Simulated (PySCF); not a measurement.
**What a change does: excited-state calculation on CH8AlAs**

System: CH8AlAs, SMILES [CH3][AlH2-][AsH3+].
Method of run A: TDDFT HF/def2-SVPD, vertical, gas phase, core orbitals frozen in the response (PySCF 2.14.0).

The geometry comes from this level: PBE0-D3(BJ)/def2-SVP. Text and figures count atoms from 1; the logs count them from 0 in places.

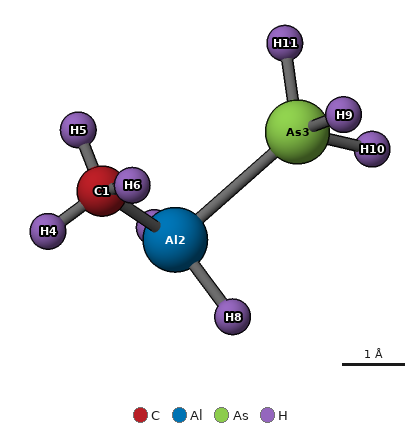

Figure 1. The structure (ball-and-stick view, seen at a tilt; atoms are numbered from 1 in the order of the input). Sticks mark near contacts. Bond lengths as drawn: Al–As 2.64 Å, Al–C 1.97 Å, Al–H 1.60 to 1.61 Å, As–H 1.51 Å and C–H 1.10 Å.

Input, run A:
```
{"job": {"kind": "uv", "xc": "HF", "basis": "def2-SVPD", "ip": true}, "charge": 0, "multiplicity": 1}
C     -1.815938     0.316228     0.189586
Al    -0.480077    -0.997319    -0.431296
As     1.753551     0.318770     0.079087
H     -2.829438    -0.109551     0.083933
H     -1.803850     1.252078    -0.392950
H     -1.696100     0.575874     1.254720
H     -0.192086    -1.152158    -2.002568
H     -0.109649    -2.244053     0.509395
H      2.050855     0.786845     1.485991
H      3.068239    -0.384173    -0.164943
H      2.092732     1.611684    -0.626702
```

The first line tells a small driver script what to run in PySCF; the rest is the geometry in Å.

Launched with:
```bash
OMP_NUM_THREADS=1 python <driver script> task.json out
```

Hardware: 1 CPU thread, shared host.

Output (run A):
```
final grid: 79152 points
cycle   1  E = -2518.1969643735  dE = -1.049e+00  |g| = 2.976e-01  |ddm| = 3.403e+00
cycle   2  E = -2518.2376306128  dE = -4.067e-02  |g| = 9.897e-02  |ddm| = 6.578e-01
cycle   3  E = -2518.2411296884  dE = -3.499e-03  |g| = 4.597e-02  |ddm| = 2.868e-01
cycle   4  E = -2518.2416510047  dE = -5.213e-04  |g| = 6.282e-03  |ddm| = 1.016e-01
cycle   5  E = -2518.2416791076  dE = -2.810e-05  |g| = 1.667e-03  |ddm| = 2.450e-02
cycle   6  E = -2518.2416815289  dE = -2.421e-06  |g| = 4.856e-04  |ddm| = 7.994e-03
cycle   7  E = -2518.2416816575  dE = -1.285e-07  |g| = 1.352e-04  |ddm| = 1.091e-03
cycle   8  E = -2518.2416816688  dE = -1.129e-08  |g| = 2.665e-05  |ddm| = 4.316e-04
cycle   9  E = -2518.2416816693  dE = -5.098e-10  |g| = 7.387e-06  |ddm| = 7.727e-05
converged SCF energy = -2518.2416816693

Static polarisability (au): isotropic 74.174, principal 66.909 71.660 83.954

Singlet excitations
state   eV       nm        f      main configurations
  1   7.5718    163.7   0.01122   H-1->L+1 0.50, H-2->L+3 0.22
  2   7.6768    161.5   0.11008   H->L+1 0.47, H-2->L+2 0.12
  3   7.9164    156.6   0.17300   H-2->L+2 0.37, H->L 0.19, H->L+2 0.08
  4   8.0950    153.2   0.00586   H-2->L+3 0.52, H-1->L+1 0.17
  5   8.1933    151.3   0.01373   H->L 0.24, H->L+1 0.14, H->L+2 0.14
  6   8.3277    148.9   0.30016   H-2->L 0.42, H-2->L+1 0.40
  7   8.4005    147.6   0.17746   H-1->L 0.52, H-1->L+5 0.13, H-2->L+3 0.09
  8   8.5431    145.1   0.01234   H-1->L+2 0.33, H-1->L+4 0.22, H-1->L 0.19
  9   8.8810    139.6   0.16537   H->L+2 0.39, H->L 0.24
 10   8.9883    137.9   0.05566   H->L+3 0.51, H-1->L+3 0.23

Triplet excitations (Tamm-Dancoff, eV): 6.4371 6.4496 6.8726 6.9844
Vertical ionisation energy (delta-SCF) = 8.8359 eV
```

The input of run B differs as follows (lines with − go, lines with + come):
```diff
-"xc": "HF"
+"xc": "LDA"
```

What does this change do to the results?

The total energies belong to different methods, so their difference says nothing on which is more stable or more accurate. The HOMO goes from −10.57 to −6.38 eV. The LUMO goes from 1.83 to −1.32 eV. The dipole moment goes from 3.82 to 3.50 D. The lowest excitation goes from 7.57 to 5.12 eV. The strongest computed line goes from 8.33 to 6.48 eV (the strongest in each run, whichever transition that is). The method changes from HF to LDA. Exact exchange removes part of the self-interaction error of semilocal functionals, which pushes filled and empty levels apart. The SCF takes 11 iterations against 9.

Output (run B):
```
coarse grid: 38640 points
cycle   1  E = -2515.9571553408  dE = -9.000e-01  |g| = 6.090e-01  |ddm| = 3.695e+00
cycle   2  E = -2515.7797134221  dE =  1.774e-01  |g| = 9.515e-01  |ddm| = 1.728e+00
cycle   3  E = -2516.0388758325  dE = -2.592e-01  |g| = 1.446e-01  |ddm| = 1.241e+00
cycle   4  E = -2516.0451156011  dE = -6.240e-03  |g| = 2.147e-02  |ddm| = 2.092e-01
cycle   5  E = -2516.0452106085  dE = -9.501e-05  |g| = 9.155e-03  |ddm| = 5.299e-02
cycle   6  E = -2516.0452455074  dE = -3.490e-05  |g| = 1.172e-03  |ddm| = 1.956e-02
cycle   7  E = -2516.0452460573  dE = -5.499e-07  |g| = 3.206e-04  |ddm| = 2.892e-03
final grid: 79152 points
cycle   8  E = -2516.0451184539  dE = -3.283e-08  |g| = 3.507e-04  |ddm| = 3.079e-03
cycle   9  E = -2516.0451184397  dE =  1.425e-08  |g| = 4.127e-04  |ddm| = 1.369e-03
cycle  10  E = -2516.0451184950  dE = -5.532e-08  |g| = 3.128e-05  |ddm| = 7.224e-04
cycle  11  E = -2516.0451184954  dE = -3.615e-10  |g| = 8.398e-06  |ddm| = 6.092e-05
converged SCF energy = -2516.0451184954

Static polarisability (au): isotropic 86.996, principal 75.174 82.492 103.322

Singlet excitations
state   eV       nm        f      main configurations
  1   5.1195    242.2   0.00526   H->L 0.86
  2   5.1598    240.3   0.00054   H-1->L 0.82, H->L+2 0.11
  3   5.1936    238.7   0.00090   H-1->L+1 0.93
  4   5.2593    235.7   0.02069   H->L+1 0.87
  5   5.2887    234.4   0.00268   H->L+2 0.87, H-1->L 0.11
  6   5.4989    225.5   0.05840   H-1->L+2 0.82
  7   6.1849    200.5   0.01677   H->L+3 0.94
  8   6.1977    200.0   0.02132   H-1->L+3 0.98
  9   6.4763    191.4   0.25051   H-2->L+1 0.70, H-2->L 0.18
 10   6.5208    190.1   0.07877   H-2->L 0.67, H-2->L+1 0.22

Triplet excitations (Tamm-Dancoff, eV): 4.9817 4.9924 5.1000 5.1538
Vertical ionisation energy (delta-SCF) = 9.3556 eV
Vertical electron affinity (delta-SCF) = -0.5823 eV
```

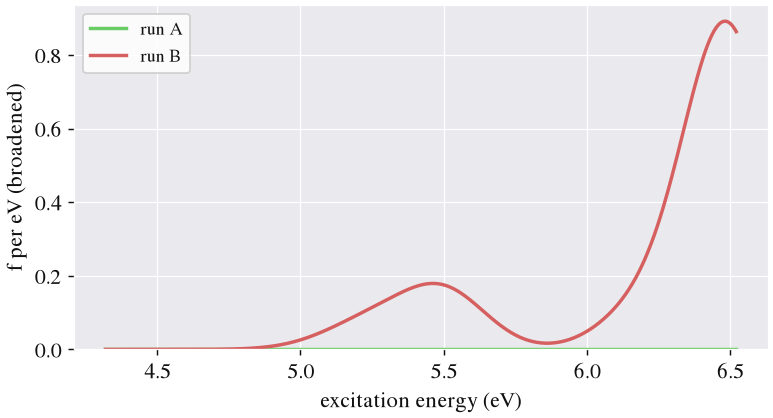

Figure 2. Absorption of the two runs from their computed states, each broadened by a Gaussian of 0.35 eV full width; the range ends where the shorter list of states ends.

The two runs side by side:

```tsv
quantity	run A	run B
outcome	converged	converged
total energy (hartree)	−2518.241682	−2516.045118
HOMO (eV)	−10.57	−6.38
LUMO (eV)	1.83	−1.32
dipole moment (D)	3.82	3.50
lowest excitation (eV)	7.57	5.12
SCF iterations	9	11
strongest computed line (eV)	8.33	6.48
basis functions	146	146
wall time (shared host)	15 s	91 s
```

For both runs: Spin–orbit coupling is left out, which matters for the heavy atoms.

Hardware used for the timed runs behind this: one thread of Intel Xeon Platinum 8259CL. The machines were shared with other jobs.
